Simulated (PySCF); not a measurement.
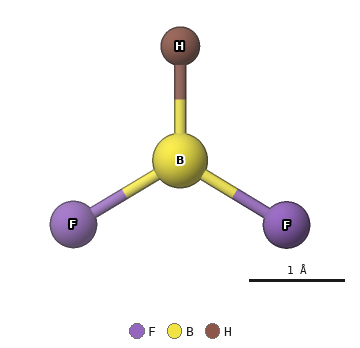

Fig. 1: The structure (ball-and-stick view, seen on its broad side).

Spin–spin coupling calculation, with input and output: BHF2

System: BHF2 (Difluoroborane), SMILES FBF.
Method: LDA/pcJ-1 indirect spin-spin coupling, non-relativistic, gas phase (PySCF 2.14.0).

The geometry comes from this level: PBE0-D3(BJ)/def2-SVP.

### Input
```
{"job": {"kind": "j", "xc": "LDA", "basis": "pcJ-1"}, "charge": 0, "multiplicity": 1}
F     -0.579687    -1.163534     0.011121
B      0.063276    -0.019108    -0.019462
F     -0.645041     1.086499    -0.031102
H      1.265212     0.015253    -0.036737
```

The first line tells a small driver script what to run in PySCF; the rest is the geometry in Å.

Hardware: 1 CPU thread, shared host.

Command:
```bash
OMP_NUM_THREADS=1 python <driver script> task.json out
```

### What the program printed
```
coarse grid: 3880 points
cycle   1  E = -223.6556755073  dE =  1.824e-01  |g| = 5.563e-01  |ddm| = 1.631e+00
cycle   2  E = -223.5205655734  dE =  1.351e-01  |g| = 1.129e+00  |ddm| = 7.863e-01
cycle   3  E = -223.7007673740  dE = -1.802e-01  |g| = 2.621e-02  |ddm| = 5.277e-01
cycle   4  E = -223.7009231581  dE = -1.558e-04  |g| = 1.389e-02  |ddm| = 3.456e-02
cycle   5  E = -223.7009671532  dE = -4.400e-05  |g| = 2.088e-03  |ddm| = 1.060e-02
cycle   6  E = -223.7009679428  dE = -7.896e-07  |g| = 2.985e-04  |ddm| = 1.829e-03
final grid: 39792 points
cycle   7  E = -223.7018242988  dE = -1.124e-04  |g| = 6.527e-03  |ddm| = 1.255e-02
cycle   8  E = -223.7018148910  dE =  9.408e-06  |g| = 9.953e-03  |ddm| = 6.347e-03
cycle   9  E = -223.7018279150  dE = -1.302e-05  |g| = 1.450e-03  |ddm| = 4.820e-03
cycle  10  E = -223.7018282209  dE = -3.059e-07  |g| = 1.290e-04  |ddm| = 6.222e-04
cycle  11  E = -223.7018282232  dE = -2.277e-09  |g| = 6.522e-05  |ddm| = 9.973e-05
cycle  12  E = -223.7018282238  dE = -6.048e-10  |g| = 9.162e-06  |ddm| = 3.333e-05
```

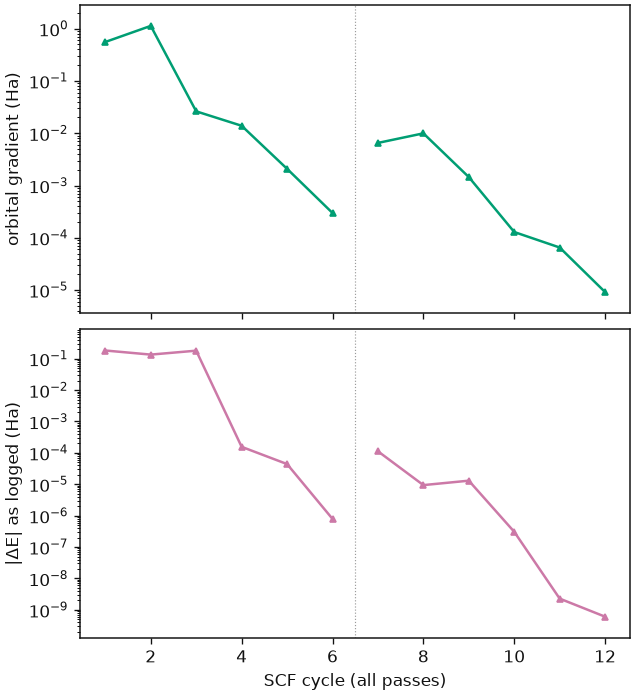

Fig. 2: Convergence of the self-consistent field: orbital gradient and size of the energy change against the SCF cycle. The dotted line marks the change from a coarse to the final integration grid. The first 6 cycles use a coarse grid, the final grid takes over at cycle 7, and the field converges after 12 cycles in all.

```
converged SCF energy = -223.7018282238

Indirect spin-spin couplings (Hz)
  i      j    bonds     total        FC       PSO       DSO        SD
  0 F    1 B    1   -201.001  -142.059   -60.558     0.653     0.963
  0 F    2 F    2   -388.973   -63.302  -329.459    -1.435     5.222
  0 F    3 H    2    106.458   110.144    -2.907    -1.620     0.840
  1 B    2 F    1   -201.035  -142.102   -60.549     0.653     0.963
  1 B    3 H    1    176.524   175.981    -1.373     1.322     0.594
  2 F    3 H    2    106.459   110.141    -2.901    -1.620     0.840
```

### Results in brief

| quantity | value |
| --- | --- |
| outcome | converged |
| total energy | −223.701828 hartree |
| HOMO | −9.21 eV |
| LUMO | −1.61 eV |
| dipole moment | 0.82 D |
| wall time | 1.4 s |
| peak memory | 0.28 GiB |

Hardware: one thread of Intel Xeon Platinum 8488C. The machine was shared with other jobs.
